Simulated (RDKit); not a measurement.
# C2H4N2Si (SMILES C=N[SiH2]C#N): levels of theory compared

We compute a comparison of 3 runs (MMFF94, UFF, extended Hückel) of C2H4N2Si. 

Program for the calculation: RDKit 2026.09.1.

## Step 1: Starting point

C2H4N2Si: 9 atoms, total charge 0, spin state singlet. SMILES: `C=N[SiH2]C#N`. Geometry: relaxed at GFN2-xTB. This is one conformer, not always the lowest.

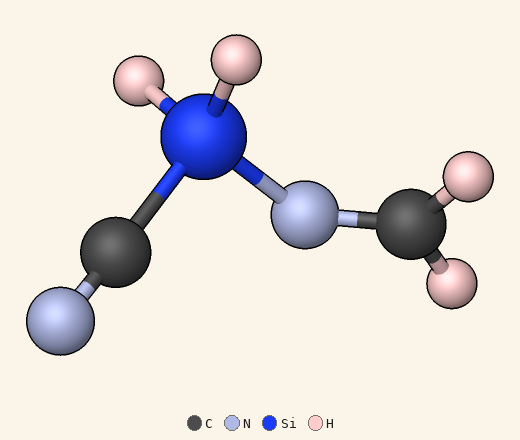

The structure, seen from a chosen angle (carbon dark grey, nitrogen light blue, silicon blue, hydrogen pink).

## Step 2: The energy at MMFF94 (run 1)

Input file mol.sdf:

```

     RDKit          3D

  9  8  0  0  0  0  0  0  0  0999 V2000
    1.3477    0.8241    0.9945 C   0  0  0  0  0  0  0  0  0  0  0  0
    0.6697    0.5549   -0.0158 N   0  0  0  0  0  0  0  0  0  0  0  0
   -0.9385    0.0534   -0.3490 Si  0  0  0  0  0  4  0  0  0  0  0  0
   -0.6437   -1.5751   -1.2171 C   0  0  0  0  0  0  0  0  0  0  0  0
   -0.4966   -2.5792   -1.7466 N   0  0  0  0  0  0  0  0  0  0  0  0
    0.9820    0.7838    2.0244 H   0  0  0  0  0  0  0  0  0  0  0  0
    2.3848    1.1271    0.8724 H   0  0  0  0  0  0  0  0  0  0  0  0
   -1.8776   -0.2287    0.7435 H   0  0  0  0  0  0  0  0  0  0  0  0
   -1.4277    1.0398   -1.3060 H   0  0  0  0  0  0  0  0  0  0  0  0
  2  1  2  0
  3  2  1  0
  4  3  1  0
  5  4  3  0
  6  1  1  0
  7  1  1  0
  8  3  1  0
  9  3  1  0
M  END
$$$$
```

Input file job.py:

```python
import json
import numpy as np
from rdkit import Chem
from rdkit.Chem import AllChem

m = Chem.MolFromMolFile("mol.sdf", removeHs=False)
symbols = [a.GetSymbol() for a in m.GetAtoms()]
start = m.GetConformer().GetPositions().copy()

props = AllChem.MMFFGetMoleculeProperties(m, mmffVariant="MMFF94")
ff = AllChem.MMFFGetMoleculeForceField(m, props)
e = ff.CalcEnergy()
g = np.array(ff.CalcGrad()).reshape(-1, 3)
print(f"MMFF94 energy {e:.5f} kcal/mol, gradient norm {np.linalg.norm(g):.4f} kcal/mol/angstrom")
print("atom  type  charge   gradient")
for i, a in enumerate(symbols):
    print(f"{a:<2}{i + 1:<3} {props.GetMMFFAtomType(i):4d} {props.GetMMFFPartialCharge(i):8.4f}  " + " ".join(f"{c:9.4f}" for c in g[i]))
names = ["Bond", "Angle", "StretchBend", "Oop", "Torsion", "VdW", "Ele"]
terms = []
for name in names:
    for other in names:
        getattr(props, f"SetMMFF{other}Term")(other == name)
    terms.append(AllChem.MMFFGetMoleculeForceField(m, props).CalcEnergy())
    print(f"{name:<12} {terms[-1]:11.5f} kcal/mol")
json.dump(dict(symbols=symbols, start=start.tolist(), energy=e, gradient=g.tolist(), charges_other=[props.GetMMFFPartialCharge(i) for i in range(len(symbols))], atom_types=[str(props.GetMMFFAtomType(i)) for i in range(len(symbols))], energy_term_names=names, energy_terms=terms), open("results.json", "w"))
```

On the command line:

```
python job.py
```

The log of the run:

```text
MMFF94 energy 48.75584 kcal/mol, gradient norm 101.1227 kcal/mol/angstrom
atom  type  charge   gradient
C 1      3   0.3300     2.0819   -2.1691  -45.3225
N 2      9  -0.8500    13.8470   -5.1423   59.2721
Si3     19   1.0940   -26.0109    7.1083   -8.7327
C 4      4   0.2631    16.2756  -25.1099  -10.9453
N 5     42  -0.5571    -6.2343   40.7971   21.0889
H 6      5   0.0600     4.0261    0.9380   -5.6995
H 7      5   0.0600   -10.6074   -3.1227   -1.9173
H 8      5  -0.2000    -1.4728   -6.8488  -11.0482
H 9      5  -0.2000     8.0949   -6.4507    3.3045
Bond             2.22780 kcal/mol
Angle           15.07999 kcal/mol
StretchBend     -1.92401 kcal/mol
Oop              0.00006 kcal/mol
Torsion          0.00006 kcal/mol
VdW              0.41350 kcal/mol
Ele             32.95844 kcal/mol
```

It took 0.24 s on 1 thread of AMD EPYC 7R43 (Zen 3), shared host.

## Step 3: The energy at UFF (run 2)

mol.sdf is that of step 2.

Input file ff.py:

```python
# UFF energy with RDKit
import json
import numpy as np
from rdkit import Chem
from rdkit.Chem import AllChem

mol = Chem.MolFromMolFile("mol.sdf", removeHs=False)
symbols = [a.GetSymbol() for a in mol.GetAtoms()]
start = mol.GetConformer().GetPositions().copy()

ff = AllChem.UFFGetMoleculeForceField(mol)
e = ff.CalcEnergy()
g = np.array(ff.CalcGrad()).reshape(-1, 3)
print(f"UFF energy {e:.5f} kcal/mol, gradient norm {np.linalg.norm(g):.4f} kcal/mol/angstrom")
json.dump(dict(symbols=symbols, start=start.tolist(), energy=e, gradient=g.tolist()), open("results.json", "w"))
```

On the command line:

```
python ff.py
```

The log of the run:

```text
UFF energy 18.49053 kcal/mol, gradient norm 140.2823 kcal/mol/angstrom
```

Run time: 0.2 s. Hardware: 1 thread of AMD EPYC 7R43 (Zen 3), shared host.

## Step 4: The charge distribution at extended Hückel (run 3)

Input file mol.xyz:

```xyz
9

C      1.347660     0.824080     0.994470
N      0.669680     0.554920    -0.015800
Si    -0.938530     0.053400    -0.349030
C     -0.643660    -1.575130    -1.217140
N     -0.496650    -2.579230    -1.746650
H      0.982050     0.783810     2.024350
H      2.384800     1.127050     0.872380
H     -1.877610    -0.228690     0.743450
H     -1.427720     1.039790    -1.306010
```

Input file ff.py:

```python
# eht eht with RDKit
import json
import numpy as np
from rdkit import Chem
from rdkit.Chem import AllChem
from rdkit.Chem import rdDetermineBonds
from rdkit.Chem import rdEHTTools

molecule = Chem.MolFromXYZFile("mol.xyz")
symbols = [a.GetSymbol() for a in molecule.GetAtoms()]
start = molecule.GetConformer().GetPositions().copy()

ok, res = rdEHTTools.RunMol(molecule, keepOverlapAndHamiltonianMatrices=True)
if not ok:
    raise RuntimeError("the extended Hueckel run failed")
eps = np.array(res.GetOrbitalEnergies())
nel = res.numElectrons
homo = (nel + 1) // 2 - 1
print(f"{res.numOrbitals} orbitals, {nel} valence electrons, sum of one-electron energies {res.totalEnergy:.4f} eV")
for i in range(max(0, homo - 3), min(len(eps), homo + 4)):
    print(f"{i + 1:4d} {eps[i]:10.4f} eV", "(HOMO)" if i == homo else "(LUMO)" if i == homo + 1 else "")
q = np.array(res.GetAtomicCharges())
print("Mulliken charges:", " ".join(f"{a}{i + 1}={c:+.3f}" for i, (a, c) in enumerate(zip(symbols, q))))
op = res.GetReducedOverlapPopulationMatrix()
pairs = [(k, i, op[i * (i + 1) // 2 + k]) for i in range(len(symbols)) for k in range(i) if abs(op[i * (i + 1) // 2 + k]) > 0.1]
print("reduced overlap populations above 0.1")
for k, i, p in pairs:
    print(f"  {symbols[k]}{k + 1}-{symbols[i]}{i + 1} {p:7.3f}")
json.dump(dict(symbols=symbols, start=start.tolist(), energy=res.totalEnergy * 23.060548, homo=eps[homo], lumo=eps[homo + 1] if homo + 1 < len(eps) else None, orbital_energies=eps.round(4).tolist(), charges_mulliken=q.tolist(), bond_orders=[[k + 1, i + 1, round(p, 4)] for k, i, p in pairs], nel=nel), open("results.json", "w"))
```

On the command line:

```
python ff.py
```

The log of the run:

```text
24 orbitals, 26 valence electrons, sum of one-electron energies -471.5074 eV
  10   -14.6023 eV
  11   -14.3235 eV
  12   -13.2424 eV
  13   -12.7413 eV (HOMO)
  14    -8.9989 eV (LUMO)
  15    -8.1749 eV
  16    -8.0979 eV
Mulliken charges: C1=+0.489 N2=-0.986 Si3=+1.240 C4=+0.531 N5=-0.881 H6=+0.011 H7=+0.015 H8=-0.203 H9=-0.216
reduced overlap populations above 0.1
  C1-N2   1.218
  C1-Si3  -0.100
  N2-Si3   0.607
  Si3-C4   0.715
  C4-N5   1.732
  C1-H6   0.776
  C1-H7   0.791
  Si3-H8   0.731
  Si3-H9   0.738
```

Wall time 0.24 s (1 thread of AMD EPYC 7R43 (Zen 3), shared host).

Atomic charges (e):

```csv
atom,Mulliken
C1,+0.489
N2,-0.986
Si3,+1.240
C4,+0.531
N5,-0.881
H6,+0.011
H7,+0.015
H8,-0.203
H9,-0.216
```

## Step 5: Overview of the runs

```csv
run,level,task,energy (Eh),largest force (eV/Å),wall time
1,MMFF94,energy,0.077697,2.649,0.24 s
2,UFF,energy,0.029467,3.529,0.2 s
3,extended Hückel,properties,-17.327576,–,0.24 s
```

## Step 6: Outcome

| quantity | value |
| --- | --- |
| run 3: sum of orbital energies | -17.32758 Eh |
| run 3: HOMO energy | -12.74 eV |
| run 3: LUMO energy | -9.00 eV |
| run 3: HOMO–LUMO gap | 3.74 eV |

What this shows: Force-field and semi-empirical energies have zeros of their own, so their totals don't compare. All runs together took 0.68 s, the longest 0.24 s.
